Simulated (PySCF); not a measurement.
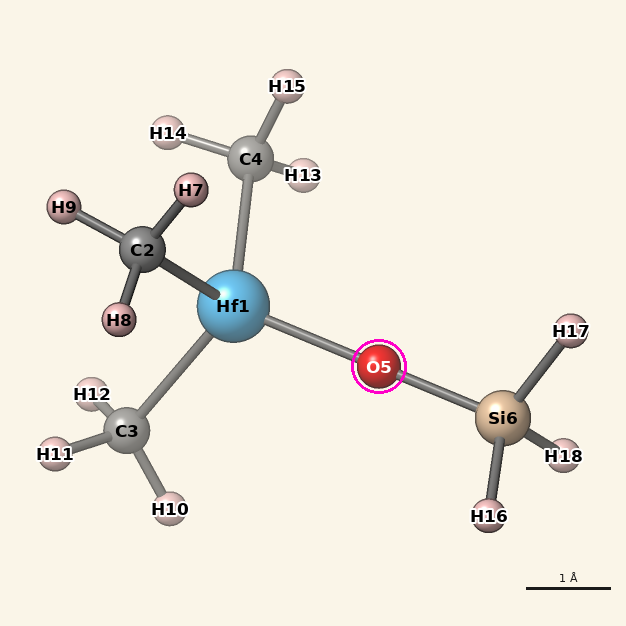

Orthographic view. Atoms fade into the background with distance from the viewer. The species is neutral and a spin singlet. The geometry was computed by an optimisation with PBE0-D3(BJ)/def2-SVP. No frequency run is at hand to confirm it as a minimum.

### Name the neighbours of the circled atom.

The circled atom is O5; it is bonded to Hf1, Si6.

### Of Si6 and H18, which is nearer the viewer?

Si6; the bond to H18 points away from the viewer, so it looks shorter than its 1.49 Å.

### What is the shortest path along bonds from the circled atom to H11?

O5–Hf1–C3–H11, 3 bonds; through space the two are 4.11 Å apart.

Time and hardware: the PBE0-D3(BJ)/def2-SVP geometry optimisation behind this (18 atoms in its input) needed 5.3 min (wall time) on one thread of Arm Neoverse V1, with a peak memory of 0.68 GiB. The host was shared, so the time is rough.
